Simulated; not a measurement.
**Density-of-states calculation of SnTe**

- system: SnTe (Fm-3m, 2 atoms in the cell)
- method: DFT PBE, spin-orbit coupling, plane waves, PAW

Figures and captions count atoms from 1; the log counts them from 0 in places.

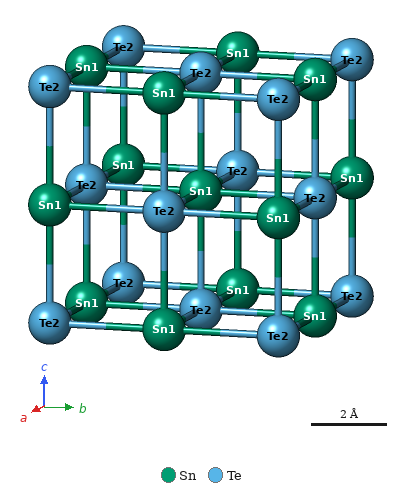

The structure as given in the input (ball-and-stick view of the cell 4 times as large as that of the calculation, set on its symmetry axes, seen slightly off an axis; atoms are numbered from 1 in the order of the input).

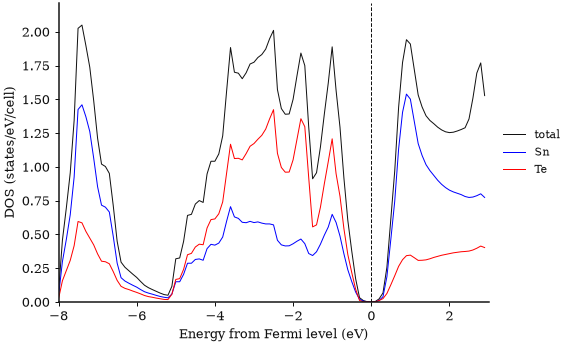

Density of states (projected on Löwdin-orthogonalised atomic shells), with energies from the Fermi level.

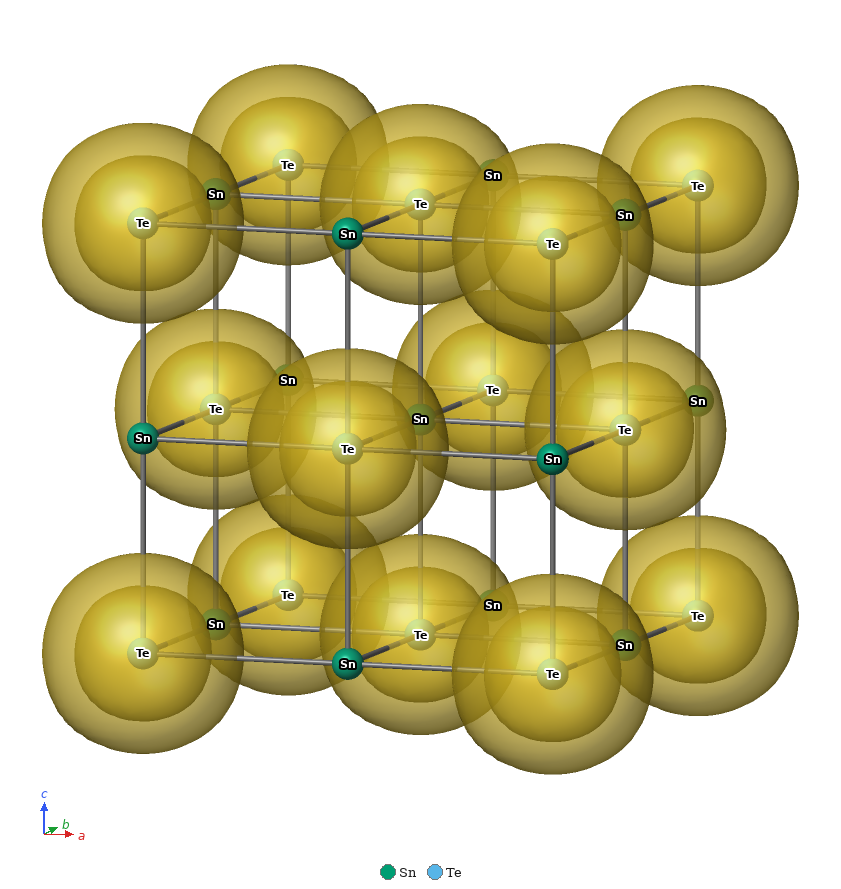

Isosurface of the electron localisation function at 0.55 (yellow), seen at an oblique angle. Core shells and regions of very low density are left out. Sticks mark near contacts. The outline is the cell set on symmetry axes. Along the contacts the grid gives the following. Sn–Te (3.21 Å): the ELF peaks at about 0.65 in the valence shell of Te, 1.3 Å from its nucleus, and drops to about 0.35 between the two atoms. In a PAW calculation such maps are meaningful between the atoms, not at the nuclei.

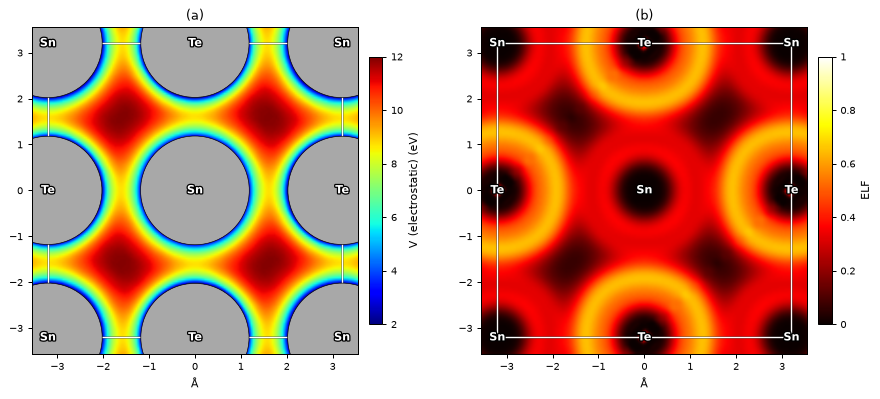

(a) electrostatic potential (local pseudopotential plus Hartree) felt by an electron; (b) electron localisation function on the (010) plane of the conventional cell. Grey discs, where drawn, cover atomic cores. The section cuts through Sn and Te sites. Sn–Te (3.21 Å): the ELF peaks at about 0.65 in the valence shell of Te, 1.3 Å from its nucleus, and drops to about 0.35 between the two atoms. Outside the cores the potential energy rises away from the atoms and is highest about 2.2 Å from the nearest atoms; outside the discs it spans about 9 eV, and its zero is arbitrary.

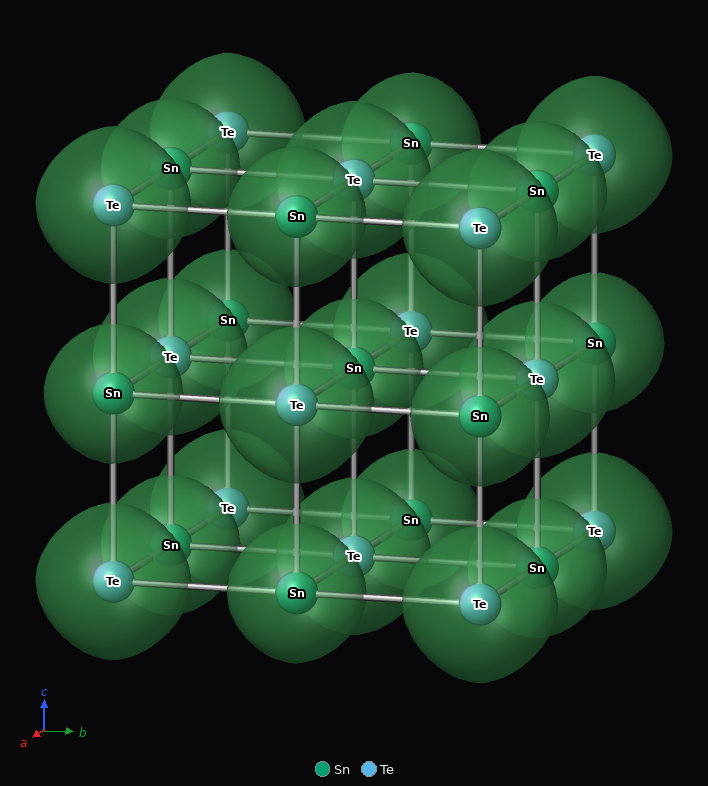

Isosurface of the valence pseudo-density at 0.3 e/Å³ (green), seen slightly off an axis. Sticks mark near contacts. The outline is the cell set on symmetry axes. At this value the density breaks into separate islands; it holds about 80 % of the electrons treated as valence (semicore included). It is pinched off along the Sn–Te (3.21 Å) contacts. On the grid the lowest density along these lines, outside the cores, is 0.2 e/Å³ (Sn–Te, 3.21 Å).

The input and output of the run follow.

Input file:
```yaml
crystal:
  lattice:
    - [0.0, 3.2051414516, 3.2051414516]
    - [3.2051414516, 0.0, 3.2051414516]
    - [3.2051414516, 3.2051414516, 0.0]
  atoms:
    - { symbol: Sn, position: [0.5, 0.5, 0.5] }
    - { symbol: Te, position: [0.0, 0.0, 0.0] }
basis:
  ecutwfc: 420
  ecutrho_ratio: 4
kpoints:
  mp_grid: { grid: [10, 10, 10] }
hamiltonian:
  xc: pbe
scf:
  occupations: { method: gaussian, width: 0.05 }
output:
  forces: true
  stress: true
  eigenvalues: true
  populations: true
  dos: { projected: true, de: 0.02 }
  write_density: true
  write_potential: true
  elf: true
  volumetric_format: npy
magnetization:
  noncollinear: true
  spin_orbit: true
```

Run as:
```bash
dft run input.yaml --threads 2 --pin off --max-ram 2662MiB --backend cpu --events-out ev --progress --plain --runs-dir out
```

Log:
```
Engine: dft, aarch64-unknown-linux-gnu
Pseudopotentials: kind: paw_fr
Pseudopotential: Sn, paw_fr, valence charge 14, recommended cutoff 420 eV (normal), Sn.paw#standard-fr
Pseudopotential: Te, paw_fr, valence charge 16, recommended cutoff 420 eV (normal), Te.paw#standard-fr
Functional definition: PBE
  parameter kappa = 0.804
  parameter beta = 0.06672455060314922
  exchange = pbe_x(kappa = kappa, mu = beta*pi^2/3)
  correlation = pbe_c(beta = beta)
non-collinear run that drives no moment, with spin-orbit: no starting moment large enough to seed its density (crystal.atoms[].spin), no starting occupations that ask for one, no magnetisation constraint and no magnetic field, so the semilocal B_xc is pinned to zero
Crystal: 2 atoms, lattice volume = 65.852 Å³
Basis set: ecut = 420 eV, 1243 PW (Γ), exchange–correlation on 64×64×64 points (8 copies of the dense FFT grid, shifted against one another)
Bands: 38, of which v1, the nominal top of the filled ones, is band 30 counted from 1 (29 counted from 0)
Symmetry: 48 space group operations + 48 with time reversal
Magnetic group: BNS 225.117 (UNI 1619), of the structure as read, at distance tolerance 4.0e-5 Å
k-points: 47 of 1000
Projection manifold: j_resolved (fully-relativistic pseudo-atomic orbitals)
Non-local potential: Sn, projectors of the file, l = 0: 2, l = 1: 4, l = 2: 4, l = 3: 4
Non-local potential: Te, projectors of the file, l = 0: 2, l = 1: 4, l = 2: 4, l = 3: 4
PAW form: soft (Blöchl's): semilocal exchange-correlation on the pseudo side does not see the compensation charge
PAW one-centre angular grid: Sn, 590 points (default); XC on 64 Gauss nodes
PAW one-centre angular grid: Te, 590 points (default); XC on 64 Gauss nodes
Initial density: superposition of atomic densities (chi_scale 0.1, normalization cell, long waves kept (reshape's long-wave potential 0.00 eV rms))
Initial wavefunctions: pseudopotential atomic-orbital guess
Functional: x = pbe(κ = 0.804, μ = 0.2195149727645171), c = pbe(β = 0.06672455060314922)
SCF iter   1: F=—  HF=-13009.603764 eV  |F-HF|=—  |Δ(HF+E_count)|=         —  Δρ=1.14e-2  dr2=1.04e-1  dr2_m=0.00e0 (ungated)  ethr=3.10e-3  |M|=0.00e0 ∫|m|=0.00e0 μB  |m|>n=0.0e0 m-floor=0.0e0 τ_xc=0.0e0  β_m=0.30  ⟨swp⟩=10.0  Hψ=4975  notcnv=0  defer=4
preconditioner: auto → none  [insulator: Δε(μ)=0.079 eV  Ē_g=8.457 eV  σ=0.050 eV  W_gap=0.74  n_scr=14 (ndim 8)  ℏωp=14.5 eV  f_vac=0.000  D(μ)=0.10/eV (n_scr^D=0)  ε∞_Penn≈3.9]
SCF iter   2: F=—  HF=-13009.594872 eV  |F-HF|=—  |Δ(HF+E_count)|=   8.89e-3  Δρ=7.40e-3  dr2=3.45e-2  dr2_m=0.00e0 (ungated)  ethr=3.46e-4  |M|=0.00e0 ∫|m|=0.00e0 μB  |m|>n=0.0e0 m-floor=0.0e0 τ_xc=0.0e0  β_m=0.48  ⟨swp⟩=2.0  Hψ=1218  notcnv=0  defer=122
SCF iter   3: F=—  HF=-13009.597253 eV  |F-HF|=—  |Δ(HF+E_count)|=   2.38e-3  Δρ=2.05e-3  dr2=2.68e-3  dr2_m=0.00e0 (ungated)  ethr=1.15e-4  |M|=0.00e0 ∫|m|=0.00e0 μB  |m|>n=0.0e0 m-floor=0.0e0 τ_xc=0.0e0  β_m=0.51  ⟨swp⟩=3.0  Hψ=1664  notcnv=0  defer=122
SCF iter   4: F=—  HF=-13009.597930 eV  |F-HF|=—  |Δ(HF+E_count)|=   6.77e-4  Δρ=4.86e-4  dr2=1.13e-4  dr2_m=0.00e0 (ungated)  ethr=8.94e-6  |M|=0.00e0 ∫|m|=0.00e0 μB  |m|>n=0.0e0 m-floor=0.0e0 τ_xc=0.0e0  β_m=0.64  ⟨swp⟩=2.0  Hψ=1029  notcnv=0  defer=122
SCF iter   5: F=—  HF=-13009.597972 eV  |F-HF|=—  |Δ(HF+E_count)|=   4.19e-5  Δρ=5.63e-5  dr2=1.38e-6  dr2_m=0.00e0 (ungated)  ethr=3.76e-7  |M|=0.00e0 ∫|m|=0.00e0 μB  |m|>n=0.0e0 m-floor=0.0e0 τ_xc=0.0e0  β_m=0.77  ⟨swp⟩=2.0  Hψ=1537  notcnv=0  defer=122
SCF iter   6: F=—  HF=-13009.597971 eV  |F-HF|=—  |Δ(HF+E_count)|=   5.88e-7  Δρ=3.39e-5  dr2=8.81e-7  dr2_m=0.00e0 (ungated)  ethr=3.33e-10  |M|=0.00e0 ∫|m|=0.00e0 μB  |m|>n=0.0e0 m-floor=0.0e0 τ_xc=0.0e0  β_m=0.62  ⟨swp⟩=16.3  Hψ=8478  notcnv=0
SCF iter   7: F=-13009.597971 eV  HF=-13009.597971 eV  |F-HF|=1.85e-8  |Δ(HF+E_count)|=   4.48e-7  Δρ=7.45e-6  dr2=3.25e-8  dr2_m=0.00e0 (ungated)  ethr=3.33e-10  |M|=0.00e0 ∫|m|=0.00e0 μB  |m|>n=0.0e0 m-floor=0.0e0 τ_xc=0.0e0  ⟨swp⟩=8.2  Hψ=6145  notcnv=0
SCF 1 converged in 7 iterations: F = -13009.597971 eV  dr2 = 3.25e-8
  greatest PAW one-centre occupation: 0.997 electrons in one spin orbital (limit 2), on the Te atom at site 1 (counted from 0), in its partial waves of l = 2
SCF converged after 7 iterations
Magnetization: |M| = 0.0000 μB,  M = (+0.0000, +0.0000, +0.0000) μB
Absolute magnetization: 0.0000 μB (∫|m|)
  site 0: m = (+0.0000, +0.0000, +0.0000) μB, |m| = 0.0000 μB  (R = 1.32 Å)
  site 1: m = (+0.0000, +0.0000, +0.0000) μB, |m| = 0.0000 μB  (R = 1.32 Å)
Free energy (F): -13009.597971 eV
Harris-Foulkes:  -13009.597971 eV  (|F-HF|=1.85e-8)
Internal energy: -13009.597900 eV  (E = F + TS)
E sigma→0 (E₀):  -13009.597935 eV
Entropy (-TS):   -0.000071 eV (-0.036 meV/atom)
Fermi energy:    8.906557 eV
--- Per-component energies (eV) ---
  E_band       = -372.397980
  E_kinetic    = 365.323949
  E_local      = -2232.002766  (includes V_loc(G=0)·N_el)
  E_nonlocal   = -342.448275
  E_hartree    = 1383.702799
  E_xc         = -507.605579
  E_vxc        = -200.404823  (∫ρ·V_xc dr)
  E_paw        = -8800.631781  (= ΣΔE_a)
  E_vpaw       = -730.260348  (= ΣTr[D̂ρ^β])
  E_aug_tail   = -0.000205  (compensation charges beyond the density's cutoff)
  E_ewald      = -2875.936042
  E_smearing   = -0.000071  (= −TS)
  E_closure    = -0.000000  (closes the sum)
  Σ components = -13009.597971   (vs F -13009.597971, Δ=0.00e0)
--- Forces (eV/Å), atoms counted from 1 ---
  atom   1  Sn     0.00000000    -0.00000000     0.00000000
  atom   2  Te     0.00000000    -0.00000000     0.00000000
  max |Σ_I F_I| component: 5.26e-29 eV/Å
--- Stress (GPa, compression-positive) ---
       -0.013391      -0.000000       0.000000
       -0.000000      -0.013391       0.000000
        0.000000       0.000000      -0.013391
  P = ⅓ Tr σ = -0.0134 GPa (-0.134 kbar)
--- Band table (eV; the first three rows and the last of 47) ---
  k-point 0: bands = ["-28.8390", "-28.8390", "-28.8390", "-28.8390", "-27.3750", "-27.3750", "-27.3750", "-27.3750", "-27.3731", "-27.3731", "-13.5608", "-13.5608", "-13.5608", "-13.5608", "-12.5228", "-12.5228", "-12.5228", "-12.5228", "-12.5211", "-12.5211", "-3.5007", "-3.5007", "4.0654", "4.0654", "6.3533", "6.3533", "7.1778", "7.1778", "7.1778", "7.1778", "11.5936", "11.5936", "12.4296", "12.4296", "12.4296", "12.4296", "13.7756", "13.7756"]
  k-point 1: bands = ["-28.8390", "-28.8390", "-28.8390", "-28.8390", "-27.3750", "-27.3750", "-27.3749", "-27.3749", "-27.3730", "-27.3730", "-13.5609", "-13.5609", "-13.5606", "-13.5606", "-12.5232", "-12.5232", "-12.5226", "-12.5226", "-12.5208", "-12.5208", "-3.4226", "-3.4226", "3.6634", "3.6634", "6.4590", "6.4590", "7.1902", "7.1902", "7.3691", "7.3691", "11.2313", "11.2313", "11.9689", "11.9689", "11.9697", "11.9697", "13.7275", "13.7275"]
  k-point 2: bands = ["-28.8390", "-28.8390", "-28.8389", "-28.8389", "-27.3750", "-27.3750", "-27.3748", "-27.3748", "-27.3729", "-27.3729", "-13.5611", "-13.5611", "-13.5601", "-13.5601", "-12.5242", "-12.5242", "-12.5221", "-12.5221", "-12.5198", "-12.5198", "-3.1980", "-3.1980", "2.8099", "2.8099", "6.5956", "6.5956", "7.2352", "7.2352", "7.7937", "7.7937", "10.4953", "10.4953", "11.1113", "11.1113", "11.1184", "11.1184", "13.8698", "13.8698"]
  k-point 46: bands = ["-28.8387", "-28.8387", "-28.8387", "-28.8387", "-27.3747", "-27.3747", "-27.3746", "-27.3746", "-27.3725", "-27.3725", "-13.5606", "-13.5606", "-13.5594", "-13.5594", "-12.5267", "-12.5267", "-12.5220", "-12.5220", "-12.5156", "-12.5156", "-2.0192", "-2.0192", "1.7822", "1.7822", "4.1353", "4.1353", "4.6660", "4.6660", "7.6300", "7.6300", "10.2897", "10.2897", "12.8995", "12.8995", "14.0111", "14.0111", "14.2997", "14.2997"]
--- Löwdin populations: 2 sites ---
  site symbol       q [e]
     0     Sn     13.8491
     1     Te     16.0931
  spilling = 0.001929 (of n_electrons = 30.000000)
```

File populations.tsv:
```
# site	symbol	l	j	q
# orbitals = lowdin
# n_electrons = 30.000000
# spilling = 0.001929
0	Sn	0_5S	0.5	1.894569
0	Sn	1_5P	0.5	0.711788
0	Sn	1_5P	1.5	1.243928
0	Sn	2_4D	1.5	3.999497
0	Sn	2_4D	2.5	5.999269
1	Te	0_5S	0.5	1.806927
1	Te	1_5P	0.5	1.511395
1	Te	1_5P	1.5	2.776378
1	Te	2_4D	1.5	3.999361
1	Te	2_4D	2.5	5.999019
```

Key numbers:

| quantity | value |
| --- | --- |
| outcome | converged |
| space group (tolerance 0.01 Å) | Fm-3m (225) |
| electrons treated | 30 |
| free energy | −13009.5980 eV |
| Fermi energy | 8.907 eV |
| gap on the k-point mesh | 0.11 eV |
| net moment of the cell | 0.00 μB |
| integrated absolute moment | 0.00 μB |
| pressure | −0.01 GPa |
| largest force (length of the vector) | under 0.001 eV/Å |
| hardware | 2 threads of Arm Neoverse V2, 24 GiB of memory available, shared host |
| wall time | 14 s (CPU time 28 s) |
| peak memory | 0.58 GiB |
